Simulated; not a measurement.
## Geometry relaxation of LuCo₂B₂ (part 1 of 2)

The run: geometry relaxation of LuCo₂B₂ (I4/mmm, 5 atoms in the cell). Method and program: DFT PBE, scalar-relativistic, plane waves, PAW, no spin polarisation.

The structure was built on a prototype by a generator; it need not be a known phase. It belongs to a series of runs on one base structure; here: La -> Lu on all its sites, cell and atoms relaxed. Figures and captions count atoms from 1; the log counts them from 0 in places.

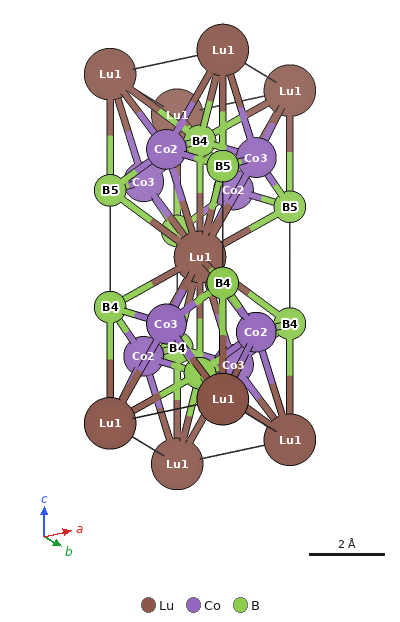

The input geometry (ball-and-stick view of the cell 2 times as large as that of the calculation, set on its symmetry axes, seen at an oblique angle; atoms are numbered from 1 in the order of the input). An atom can appear more than once, as a periodic image.

**Input file**
```yaml
crystal:
  lattice:
    - [-1.7600505706, 1.7600505706, 5.0257748616]
    - [1.7600505706, -1.7600505706, 5.0257748616]
    - [1.7600505706, 1.7600505706, -5.0257748616]
  atoms:
    - { symbol: Lu, position: [0.0, 0.0, 0.0] }
    - { symbol: Co, position: [0.75, 0.25, 0.5] }
    - { symbol: Co, position: [0.25, 0.75, 0.5] }
    - { symbol: B, position: [0.3327601283, 0.3327601283, 0.0] }
    - { symbol: B, position: [0.6672398717, 0.6672398717, 0.0] }
basis:
  ecutwfc: 420
kpoints:
  mp_grid: { grid: [8, 8, 8] }
hamiltonian:
  xc: pbe
scf:
  occupations: { method: gaussian, width: 0.1 }
output:
  forces: true
  stress: true
  eigenvalues: true
relax:
  adjacent_minimum: "off"
  f_tol: 0.05
  max_steps: 50
  cell: { stress_tol: 0.5 }
```

Run on 8 threads of Arm Neoverse V2, 24 GiB of memory available, shared host.

Run as:
```bash
dft run input.yaml --threads 8 --pin off --max-ram 14336MiB --backend cpu --events-out ev --progress --plain --runs-dir out
```

**Log**
```
basis.fft_grid_basis auto: the FFT boxes are laid along the combinations [[1, 0, 1], [0, 1, 1], [0, 0, 1]] of the cell's own vectors, 3.520, 3.520 and 5.608 Å long. The dense box has 24×24×40 points. Along the cell's own vectors, as sized, it would have 40×40×40, 2.78 times as many. Of the 16 symmetry operations that the crystal satisfies within crystal.symmetry.tolerance (time reversal apart; of a slab, those that keep its plane) the dense box along the cell's own vectors carries 16, and the one as laid loses 12 of those. basis.fft_grid_basis: typed keeps the cell's own vectors: state it where this run's energies or levels are differenced outside the engine with another run's, or held beside a run that keeps those vectors.
Engine: dft, aarch64-unknown-linux-gnu
Pseudopotentials: kind: paw
Pseudopotential: Lu, paw, valence charge 25, recommended cutoff 420 eV (normal), Lu.paw
Pseudopotential: Co, paw, valence charge 17, recommended cutoff 420 eV (normal), Co.paw
Pseudopotential: B, paw, valence charge 3, recommended cutoff 420 eV (normal), B.paw
Functional definition: PBE
  parameter kappa = 0.804
  parameter beta = 0.06672455060314922
  exchange = pbe_x(kappa = kappa, mu = beta*pi^2/3)
  correlation = pbe_c(beta = beta)
Crystal: 5 atoms, lattice volume = 62.275 Å³
Basis set: ecut = 420 eV, 1225 PW (Γ), FFT grids on a1+a3, a2+a3, a3, exchange–correlation on 48×48×80 points (8 copies of the dense FFT grid, shifted against one another)
Bands: 39, of which v1, the nominal top of the filled ones, is band 33 counted from 1 (32 counted from 0)
Symmetry: 16 space group operations
Space group: I4/mmm (ITA 139), of the structure as read, at distance tolerance 4.0e-5 Å
k-points: 59 of 512
Non-local potential: Lu, projectors of the file, l = 0: 3, l = 1: 2, l = 2: 2, l = 3: 3
Non-local potential: Co, projectors of the file, l = 0: 3, l = 1: 2, l = 2: 3, l = 3: 1
Non-local potential: B, projectors of the file, l = 0: 2, l = 1: 2, l = 2: 1
PAW form: soft (Blöchl's): semilocal exchange-correlation on the pseudo side does not see the compensation charge
PAW one-centre angular grid: Lu, 590 points (default); XC on 64 Gauss nodes
PAW one-centre angular grid: Co, 590 points (default); XC on 64 Gauss nodes
PAW one-centre angular grid: B, 110 points (default); XC on 64 Gauss nodes
Initial density: superposition of atomic densities (neutral atoms: chi_scale 0, normalization atom), corrected by the library's trained network
Initial wavefunctions: pseudopotential atomic-orbital guess
Functional: x = pbe(κ = 0.804, μ = 0.2195149727645171), c = pbe(β = 0.06672455060314922)
SCF iter   1: F=—  HF=-25298.944365 eV  |F-HF|=—  |Δ(HF+E_count)|=         —  Δρ=2.94e-3  dr2=1.77e-3  ethr=1.77e-3  ⟨swp⟩=5.3  Hψ=10399  notcnv=0
preconditioner: auto → Kerker (q_TF=auto, 2.748 Å⁻¹)  [metal: Δε(μ)=0.044 eV  Ē_g=9.667 eV  σ=0.100 eV  W_gap=0.24  n_scr=24 (ndim 8)  ℏωp=32.3 eV  f_vac=0.000  D(μ)=1.75/eV (n_scr^D=10)]
SCF iter   2: F=—  HF=-25298.942625 eV  |F-HF|=—  |Δ(HF+E_count)|=   1.74e-3  Δρ=1.71e-3  dr2=7.80e-4  ethr=2.72e-6  ⟨swp⟩=3.0  Hψ=6101  notcnv=0  defer=5
SCF iter   3: F=—  HF=-25298.942926 eV  |F-HF|=—  |Δ(HF+E_count)|=   3.01e-4  Δρ=6.58e-4  dr2=1.89e-4  ethr=1.20e-6  ⟨swp⟩=2.4  Hψ=3960  notcnv=0  defer=5
SCF iter   4: F=—  HF=-25298.942700 eV  |F-HF|=—  |Δ(HF+E_count)|=   2.26e-4  Δρ=2.53e-4  dr2=4.13e-5  ethr=2.91e-7  ⟨swp⟩=3.0  Hψ=4393  notcnv=0  defer=5
SCF iter   5: F=—  HF=-25298.942698 eV  |F-HF|=—  |Δ(HF+E_count)|=   2.32e-6  Δρ=1.29e-4  dr2=9.69e-6  ethr=6.35e-8  ⟨swp⟩=2.0  Hψ=3211  notcnv=0  defer=5
SCF iter   6: F=—  HF=-25298.942699 eV  |F-HF|=—  |Δ(HF+E_count)|=   9.85e-7  Δρ=3.03e-5  dr2=4.40e-7  ethr=1.49e-8  ⟨swp⟩=2.1  Hψ=3533  notcnv=0  defer=5
SCF iter   7: F=—  HF=-25298.942699 eV  |F-HF|=—  |Δ(HF+E_count)|=   1.24e-7  Δρ=1.52e-5  dr2=1.13e-7  ethr=1.54e-10  ⟨swp⟩=11.0  Hψ=14535  notcnv=0
SCF iter   8: F=-25298.942699 eV  HF=-25298.942699 eV  |F-HF|=1.57e-8  |Δ(HF+E_count)|=   4.52e-9  Δρ=4.05e-6  dr2=1.53e-8  ethr=1.54e-10  ⟨swp⟩=5.6  Hψ=10326  notcnv=0
SCF 1 converged in 8 iterations: F = -25298.942699 eV  dr2 = 1.53e-8
  greatest PAW one-centre occupation: 1.000 electrons in one spin orbital (limit 2), on the Co atom at site 2 (counted from 0), in its partial waves of l = 0
relax step   1: F+E_penalty+E_count = -25298.94269875 eV  Δ(F+E_penalty+E_count) = +0.000e0 eV  max|allowed force component| = 1.270e0 eV/Å  Δτ_max = 0.0000 Å  P = -3.308 GPa  Ω = 62.275 Å³  (8 SCF iters, dr2 threshold 1.00e-7 eV, accepted)
Crystal: 5 atoms, lattice volume = 58.841 Å³
Basis set: ecut = 420 eV, 1119 PW (Γ), FFT grids on a1+a3, a2+a3, a3, exchange–correlation on 48×48×80 points (8 copies of the dense FFT grid, shifted against one another)
Initial density: handed on by an earlier stage of this run
Initial wavefunctions: those handed on with the density
iter 1 solved again at ethr=3.53e-4 eV; its pass at ethr=3.10e-3 eV (dr2=2.30e-1 eV) is discarded
SCF iter   1: F=—  HF=-25299.289326 eV  |F-HF|=—  |Δ(HF+E_count)|=         —  Δρ=2.20e-2  dr2=2.31e-1  ethr=3.53e-4  ⟨swp⟩=1.5  Hψ=16876  notcnv=0
preconditioner: auto → Kerker (q_TF=auto, 2.774 Å⁻¹)  [metal: Δε(μ)=0.081 eV  Ē_g=9.722 eV  σ=0.100 eV  W_gap=0.39  n_scr=24 (ndim 8)  ℏωp=33.2 eV  f_vac=0.000  D(μ)=2.01/eV (n_scr^D=10)]
SCF iter   2: F=—  HF=-25299.268865 eV  |F-HF|=—  |Δ(HF+E_count)|=   2.05e-2  Δρ=9.75e-3  dr2=5.09e-2  ethr=3.53e-4  ⟨swp⟩=2.3  Hψ=2900  notcnv=0
SCF iter   3: F=—  HF=-25299.266126 eV  |F-HF|=—  |Δ(HF+E_count)|=   2.74e-3  Δρ=3.71e-3  dr2=4.00e-3  ethr=7.82e-5  ⟨swp⟩=2.0  Hψ=3817  notcnv=0
SCF iter   4: F=—  HF=-25299.266087 eV  |F-HF|=—  |Δ(HF+E_count)|=   3.91e-5  Δρ=1.27e-3  dr2=9.74e-4  ethr=6.15e-6  ⟨swp⟩=3.3  Hψ=5316  notcnv=0
SCF iter   5: F=—  HF=-25299.265422 eV  |F-HF|=—  |Δ(HF+E_count)|=   6.65e-4  Δρ=1.08e-3  dr2=4.86e-4  ethr=1.50e-6  ⟨swp⟩=3.4  Hψ=5709  notcnv=0
SCF iter   6: F=—  HF=-25299.265327 eV  |F-HF|=—  |Δ(HF+E_count)|=   9.52e-5  Δρ=3.41e-4  dr2=6.70e-5  ethr=7.48e-7  ⟨swp⟩=2.2  Hψ=3725  notcnv=0  defer=1
SCF iter   7: F=—  HF=-25299.265319 eV  |F-HF|=—  |Δ(HF+E_count)|=   7.72e-6  Δρ=1.14e-4  dr2=9.02e-6  ethr=1.03e-7  ⟨swp⟩=2.6  Hψ=4475  notcnv=0  defer=1
SCF iter   8: F=—  HF=-25299.265319 eV  |F-HF|=—  |Δ(HF+E_count)|=   7.44e-7  Δρ=1.19e-4  dr2=4.93e-6  ethr=1.39e-8  ⟨swp⟩=3.3  Hψ=4978  notcnv=0
SCF iter   9: F=-25299.265318 eV  HF=-25299.265318 eV  |F-HF|=3.25e-7  |Δ(HF+E_count)|=   6.97e-7  Δρ=2.22e-5  dr2=3.01e-7  ethr=7.69e-10  ⟨swp⟩=11.8  Hψ=18227  notcnv=0
the search or the solves at the SCF's close seem to have found levels that the self-consistency loop had missed (the run counts 1). By its estimate they hold under 1e-12 electrons; where the run keeps them, the occupations were computed again with them
SCF 2 converged in 9 iterations: F = -25299.265318 eV  dr2 = 3.01e-7
relax step   2: F+E_penalty+E_count = -25299.26531765 eV  Δ(F+E_penalty+E_count) = -3.226e-1 eV  max|allowed force component| = 1.039e0 eV/Å  Δτ_max = 0.0757 Å  P = +0.835 GPa  Ω = 58.841 Å³  energy of the carried Pulay correction = +3.672e-3 eV  (9 SCF iters, dr2 threshold 5.00e-7 eV, accepted)
Crystal: 5 atoms, lattice volume = 55.884 Å³
Basis set: ecut = 420 eV, 1079 PW (Γ), FFT grids on a1+a3, a2+a3, a3, exchange–correlation on 48×48×80 points (8 copies of the dense FFT grid, shifted against one another)
iter 1 solved again at ethr=4.00e-4 eV; its pass at ethr=3.10e-3 eV (dr2=2.60e-1 eV) is discarded
SCF iter   1: F=—  HF=-25299.457758 eV  |F-HF|=—  |Δ(HF+E_count)|=         —  Δρ=2.30e-2  dr2=2.64e-1  ethr=4.00e-4  ⟨swp⟩=1.8  Hψ=17618  notcnv=0
preconditioner: auto → Kerker (q_TF=auto, 2.798 Å⁻¹)  [metal: Δε(μ)=0.009 eV  Ē_g=9.755 eV  σ=0.100 eV  W_gap=0.05  n_scr=24 (ndim 8)  ℏωp=34.1 eV  f_vac=0.000  D(μ)=1.91/eV (n_scr^D=10)]
SCF iter   2: F=—  HF=-25299.436984 eV  |F-HF|=—  |Δ(HF+E_count)|=   2.08e-2  Δρ=1.05e-2  dr2=6.67e-2  ethr=4.00e-4  ⟨swp⟩=2.6  Hψ=2884  notcnv=0
SCF iter   3: F=—  HF=-25299.432860 eV  |F-HF|=—  |Δ(HF+E_count)|=   4.12e-3  Δρ=3.37e-3  dr2=3.09e-3  ethr=1.03e-4  ⟨swp⟩=2.1  Hψ=3827  notcnv=0
SCF iter   4: F=—  HF=-25299.432341 eV  |F-HF|=—  |Δ(HF+E_count)|=   5.19e-4  Δρ=1.53e-3  dr2=1.72e-3  ethr=4.76e-6  ⟨swp⟩=4.0  Hψ=6356  notcnv=0  defer=2
SCF iter   5: F=—  HF=-25299.431572 eV  |F-HF|=—  |Δ(HF+E_count)|=   7.69e-4  Δρ=7.73e-4  dr2=5.11e-4  ethr=2.64e-6  ⟨swp⟩=3.4  Hψ=5060  notcnv=0  defer=2
SCF iter   6: F=—  HF=-25299.431493 eV  |F-HF|=—  |Δ(HF+E_count)|=   7.94e-5  Δρ=2.10e-4  dr2=5.60e-5  ethr=7.87e-7  ⟨swp⟩=2.4  Hψ=4015  notcnv=0  defer=2
SCF iter   7: F=—  HF=-25299.431460 eV  |F-HF|=—  |Δ(HF+E_count)|=   3.32e-5  Δρ=1.98e-4  dr2=1.75e-5  ethr=8.61e-8  ⟨swp⟩=3.3  Hψ=5411  notcnv=0  defer=2
SCF iter   8: F=—  HF=-25299.431459 eV  |F-HF|=—  |Δ(HF+E_count)|=   9.79e-7  Δρ=4.32e-5  dr2=8.05e-7  ethr=2.69e-8  ⟨swp⟩=2.1  Hψ=3865  notcnv=0  defer=2
SCF iter   9: F=-25299.431458 eV  HF=-25299.431459 eV  |F-HF|=1.32e-7  |Δ(HF+E_count)|=   1.02e-7  Δρ=2.42e-5  dr2=1.74e-7  ethr=7.69e-10  ⟨swp⟩=14.0  Hψ=17970  notcnv=0
SCF 3 converged in 9 iterations: F = -25299.431458 eV  dr2 = 1.74e-7
relax step   3: F+E_penalty+E_count = -25299.43145840 eV  Δ(F+E_penalty+E_count) = -1.661e-1 eV  max|allowed force component| = 5.904e-1 eV/Å  Δτ_max = 0.1095 Å  P = +3.941 GPa  Ω = 55.884 Å³  energy of the carried Pulay correction = +7.004e-3 eV  (9 SCF iters, dr2 threshold 5.00e-7 eV, accepted)
Crystal: 5 atoms, lattice volume = 56.622 Å³
Basis set: ecut = 420 eV, 1095 PW (Γ), FFT grids on a1+a3, a2+a3, a3, exchange–correlation on 48×48×80 points (8 copies of the dense FFT grid, shifted against one another)
iter 1 solved again at ethr=2.82e-5 eV; its pass at ethr=3.10e-3 eV (dr2=1.83e-2 eV) is discarded
SCF iter   1: F=—  HF=-25299.474195 eV  |F-HF|=—  |Δ(HF+E_count)|=         —  Δρ=5.95e-3  dr2=1.72e-2  ethr=2.82e-5  ⟨swp⟩=2.8  Hψ=15018  notcnv=0
preconditioner: auto → Kerker (q_TF=auto, 2.792 Å⁻¹)  [metal: Δε(μ)=0.016 eV  Ē_g=9.656 eV  σ=0.100 eV  W_gap=0.09  n_scr=24 (ndim 8)  ℏωp=33.8 eV  f_vac=0.000  D(μ)=1.81/eV (n_scr^D=10)]
SCF iter   2: F=—  HF=-25299.470901 eV  |F-HF|=—  |Δ(HF+E_count)|=   3.29e-3  Δρ=2.88e-3  dr2=8.00e-3  ethr=2.65e-5  ⟨swp⟩=2.2  Hψ=2885  notcnv=0
SCF iter   3: F=—  HF=-25299.469314 eV  |F-HF|=—  |Δ(HF+E_count)|=   1.59e-3  Δρ=1.19e-3  dr2=1.57e-3  ethr=1.23e-5  ⟨swp⟩=2.7  Hψ=4057  notcnv=0
SCF iter   4: F=—  HF=-25299.469297 eV  |F-HF|=—  |Δ(HF+E_count)|=   1.74e-5  Δρ=8.73e-4  dr2=4.94e-4  ethr=2.41e-6  ⟨swp⟩=3.8  Hψ=4802  notcnv=0
SCF iter   5: F=—  HF=-25299.468859 eV  |F-HF|=—  |Δ(HF+E_count)|=   4.37e-4  Δρ=2.81e-4  dr2=4.94e-5  ethr=7.60e-7  ⟨swp⟩=4.1  Hψ=5021  notcnv=0
SCF iter   6: F=—  HF=-25299.468848 eV  |F-HF|=—  |Δ(HF+E_count)|=   1.18e-5  Δρ=1.19e-4  dr2=7.52e-6  ethr=7.60e-8  ⟨swp⟩=3.5  Hψ=5843  notcnv=0
SCF iter   7: F=—  HF=-25299.468848 eV  |F-HF|=—  |Δ(HF+E_count)|=   7.59e-8  Δρ=8.98e-5  dr2=3.17e-6  ethr=1.16e-8  ⟨swp⟩=3.0  Hψ=4718  notcnv=0
SCF iter   8: F=-25299.468847 eV  HF=-25299.468847 eV  |F-HF|=2.66e-7  |Δ(HF+E_count)|=   4.23e-7  Δρ=1.59e-5  dr2=3.55e-7  ethr=7.69e-10  ⟨swp⟩=11.1  Hψ=18591  notcnv=0
SCF 4 converged in 8 iterations: F = -25299.468847 eV  dr2 = 3.55e-7
relax step   4: F+E_penalty+E_count = -25299.46884709 eV  Δ(F+E_penalty+E_count) = -3.739e-2 eV  max|allowed force component| = 8.310e-2 eV/Å  Δτ_max = 0.0540 Å  P = -1.135 GPa  Ω = 56.622 Å³  energy of the carried Pulay correction = +6.157e-3 eV  (8 SCF iters, dr2 threshold 5.00e-7 eV, accepted)
Crystal: 5 atoms, lattice volume = 56.042 Å³
iter 1 solved again at ethr=3.18e-5 eV; its pass at ethr=3.10e-3 eV (dr2=2.07e-2 eV) is discarded
SCF iter   1: F=—  HF=-25299.475661 eV  |F-HF|=—  |Δ(HF+E_count)|=         —  Δρ=6.08e-3  dr2=2.01e-2  ethr=3.18e-5  ⟨swp⟩=2.2  Hψ=14539  notcnv=0
preconditioner: auto → Kerker (q_TF=auto, 2.797 Å⁻¹)  [metal: Δε(μ)=0.012 eV  Ē_g=9.669 eV  σ=0.100 eV  W_gap=0.07  n_scr=24 (ndim 8)  ℏωp=34.0 eV  f_vac=0.000  D(μ)=1.78/eV (n_scr^D=10)]
SCF iter   2: F=—  HF=-25299.474141 eV  |F-HF|=—  |Δ(HF+E_count)|=   1.52e-3  Δρ=2.89e-3  dr2=5.74e-3  ethr=3.09e-5  ⟨swp⟩=1.0  Hψ=2301  notcnv=0
SCF iter   3: F=—  HF=-25299.473946 eV  |F-HF|=—  |Δ(HF+E_count)|=   1.96e-4  Δρ=1.29e-3  dr2=4.33e-4  ethr=8.83e-6  ⟨swp⟩=2.0  Hψ=3361  notcnv=0
SCF iter   4: F=—  HF=-25299.473838 eV  |F-HF|=—  |Δ(HF+E_count)|=   1.08e-4  Δρ=4.77e-4  dr2=1.60e-4  ethr=6.66e-7  ⟨swp⟩=3.3  Hψ=5359  notcnv=0
SCF iter   5: F=—  HF=-25299.473803 eV  |F-HF|=—  |Δ(HF+E_count)|=   3.47e-5  Δρ=4.82e-4  dr2=1.21e-4  ethr=2.47e-7  ⟨swp⟩=3.3  Hψ=5800  notcnv=0
SCF iter   6: F=—  HF=-25299.473782 eV  |F-HF|=—  |Δ(HF+E_count)|=   2.12e-5  Δρ=9.99e-5  dr2=9.72e-6  ethr=1.86e-7  ⟨swp⟩=2.6  Hψ=4128  notcnv=0
SCF iter   7: F=—  HF=-25299.473781 eV  |F-HF|=—  |Δ(HF+E_count)|=   9.51e-7  Δρ=5.14e-5  dr2=2.27e-6  ethr=1.50e-8  ⟨swp⟩=2.6  Hψ=4350  notcnv=0
SCF iter   8: F=—  HF=-25299.473781 eV  |F-HF|=—  |Δ(HF+E_count)|=   4.04e-8  Δρ=5.48e-5  dr2=9.74e-7  ethr=3.49e-9  ⟨swp⟩=3.3  Hψ=5040  notcnv=0
SCF iter   9: F=-25299.473781 eV  HF=-25299.473781 eV  |F-HF|=3.75e-9  |Δ(HF+E_count)|=   1.57e-7  Δρ=4.86e-6  dr2=8.48e-9  ethr=7.69e-10  ⟨swp⟩=10.2  Hψ=15971  notcnv=0
SCF 5 converged in 9 iterations: F = -25299.473781 eV  dr2 = 8.48e-9
```

The PBE cell relaxation behind this (5 atoms in its input) took 9.2 s on 8 threads of Arm Neoverse V2. The machine was shared with other jobs. The program was a development build.
